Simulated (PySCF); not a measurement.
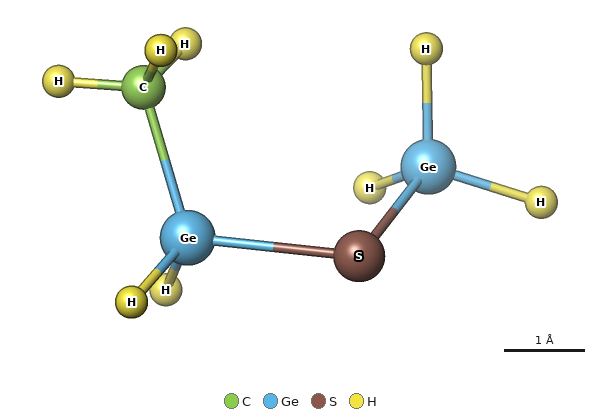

Fig. 1: The input geometry (ball-and-stick view, seen at a tilt). Sticks mark near contacts. Bond lengths as drawn: C–Ge 1.97 Å, C–H 1.09 Å, Ge–H 1.50 to 1.52 Å and Ge–S 2.20 to 2.22 Å.

NMR shielding calculation of CH$_{8}$Ge$_{2}$S

The run: NMR shielding calculation of CH$_{8}$Ge$_{2}$S, SMILES [CH3][GeH2][S][GeH3]. Method and program: GIAO PBE0/pcSseg-1 NMR shielding, non-relativistic, gas phase (PySCF 2.14.0).

The geometry comes from this level: GFN2-xTB. Figures and captions count atoms from 1; the log counts them from 0 in places.

Input
```
{"job": {"kind": "nmr", "xc": "PBE0", "basis": "pcSseg-1"}, "charge": 0, "multiplicity": 1}
C     -1.825395     0.234510    -0.042047
Ge    -0.585366    -1.254247     0.327054
S      1.257561    -0.566801     1.366879
Ge     2.029911     0.822947    -0.150360
H     -1.368889     0.955293    -0.718075
H     -2.736788    -0.140318    -0.499312
H     -2.085357     0.746484     0.881679
H     -0.192582    -1.960082    -0.954719
H     -1.170321    -2.287114     1.257025
H      1.846959     0.279248    -1.541792
H      3.487162     1.008151     0.133644
H      1.344303     2.161243    -0.086001
```

The first line tells a small driver script what to run in PySCF; the rest is the geometry in Å.

Run on 1 CPU thread, shared host.

Run as:
```bash
OMP_NUM_THREADS=1 python <driver script> task.json out
```

Log
```
coarse grid: 46104 points
cycle   1  E = -4593.8642288640  dE = -1.224e+00  |g| = 1.240e+00  |ddm| = 3.264e+00
cycle   2  E = -4593.8058614290  dE =  5.837e-02  |g| = 1.290e+00  |ddm| = 1.341e+00
cycle   3  E = -4593.9735365170  dE = -1.677e-01  |g| = 1.180e-01  |ddm| = 8.856e-01
cycle   4  E = -4593.9757647215  dE = -2.228e-03  |g| = 3.527e-02  |ddm| = 1.515e-01
cycle   5  E = -4593.9761321149  dE = -3.674e-04  |g| = 5.371e-03  |ddm| = 5.145e-02
cycle   6  E = -4593.9761397585  dE = -7.644e-06  |g| = 1.936e-03  |ddm| = 7.653e-03
final grid: 92008 points
cycle   7  E = -4593.9761500800  dE =  3.744e-07  |g| = 2.306e-03  |ddm| = 4.096e-03
cycle   8  E = -4593.9761492939  dE =  7.861e-07  |g| = 2.882e-03  |ddm| = 4.442e-03
cycle   9  E = -4593.9761515143  dE = -2.220e-06  |g| = 1.828e-04  |ddm| = 2.453e-03
cycle  10  E = -4593.9761515209  dE = -6.650e-09  |g| = 1.784e-05  |ddm| = 1.907e-04
cycle  11  E = -4593.9761515210  dE = -8.549e-11  |g| = 3.417e-06  |ddm| = 2.387e-05
```

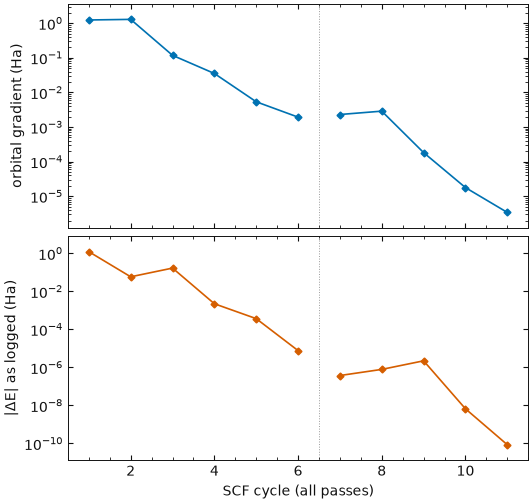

Fig. 2: Convergence of the self-consistent field: orbital gradient and size of the energy change against the SCF cycle. The dotted line marks the change from a coarse to the final integration grid. The first 6 cycles use a coarse grid, the final grid takes over at cycle 7, and the field converges after 11 cycles in all.

```
converged SCF energy = -4593.9761515210

GIAO shielding tensors (ppm)
atom      isotropic    diamagn.    paramagn.     s11        s22        s33       span
  0 C      187.156     252.045     -64.888    174.989    189.639    196.841     21.852
  1 Ge    1395.310    2756.527   -1361.217   1257.421   1396.139   1532.369    274.948
  2 S      845.581    1059.035    -213.454    809.272    829.456    898.016     88.744
  3 Ge    1492.282    2757.196   -1264.914   1369.375   1440.557   1666.915    297.540
  4 H       30.873      32.061      -1.188     24.820     30.720     37.079     12.259
  5 H       31.355      29.171       2.184     25.918     27.329     40.817     14.899
  6 H       31.141      30.204       0.937     26.319     28.326     38.777     12.458
  7 H       26.845      29.565      -2.720     19.770     22.451     38.314     18.544
  8 H       26.860      28.879      -2.019     19.489     21.785     39.305     19.815
  9 H       27.315      29.676      -2.362     20.169     23.677     38.097     17.929
 10 H       27.249      28.602      -1.353     19.843     21.810     40.095     20.252
 11 H       27.178      29.704      -2.526     19.734     22.917     38.882     19.148
```

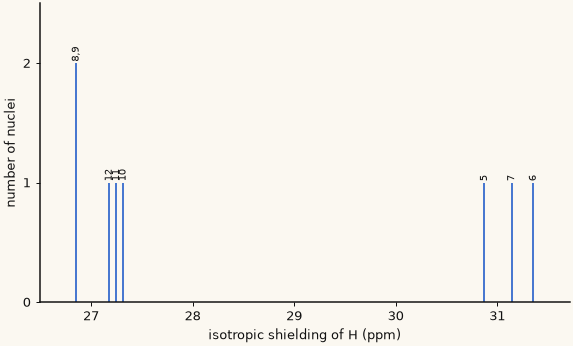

Fig. 3: Isotropic shieldings of the hydrogen nuclei in this fixed geometry, labelled by atom number; shielding grows to the right, so chemical shift grows to the left. The least shielded is H8 (26.8 ppm), the most shielded H6 (31.4 ppm).

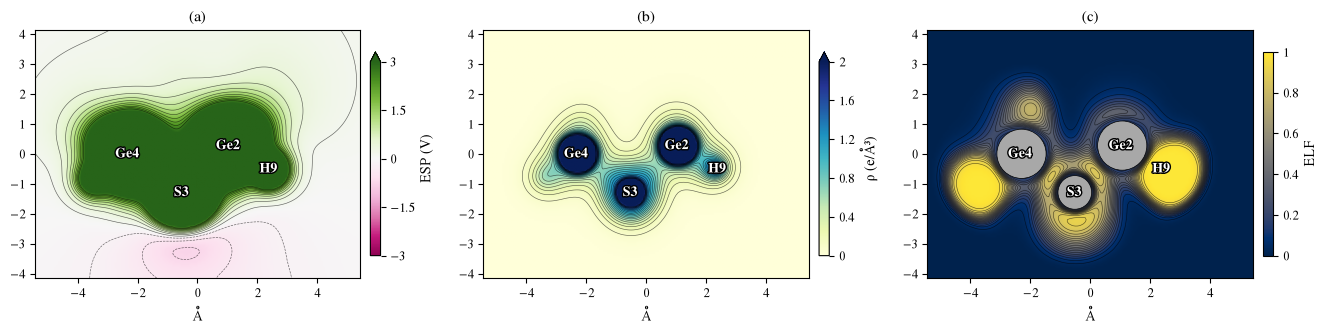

Fig. 4: (a) electrostatic potential; (b) electron density; (c) ELF on the plane of atoms Ge2, S3 and Ge4. Grey discs, where drawn, cover atomic cores. Ge–H (1.51 Å): ρ at the midpoint is about 1.2 e/Å³, with its minimum of 0.95 e/Å³ about 0.9 Å from Ge; the ELF climbs to about 1 towards the hydrogen, as it does in any bond to H.

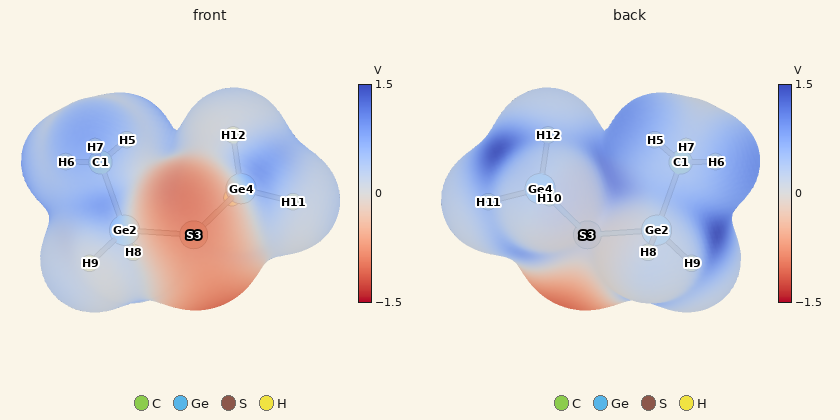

Fig. 5: The molecular electrostatic potential painted on the density surface at 0.002 e/bohr³, seen at a tilt and from behind; the colour scale runs from red (negative) to blue (positive). Its dipole moment is 1.95 D.

Results in brief

| quantity | value |
| --- | --- |
| outcome | converged |
| total energy | −4593.976152 hartree |
| HOMO | −7.16 eV |
| LUMO | 0.06 eV |
| dipole moment | 1.95 D |
| isotropic shielding, C | 187.2 ppm |
| isotropic shielding, Ge | 1395.3 to 1492.3 ppm |
| isotropic shielding, S | 845.6 ppm |
| isotropic shielding, H | 26.8 to 31.4 ppm |
| wall time | 21 s |
| peak memory | 0.79 GiB |

Notes

Spin–orbit coupling is left out, which matters for the heavy atoms.

Hardware used: one thread of Arm Neoverse V2. The machine was shared with other jobs.
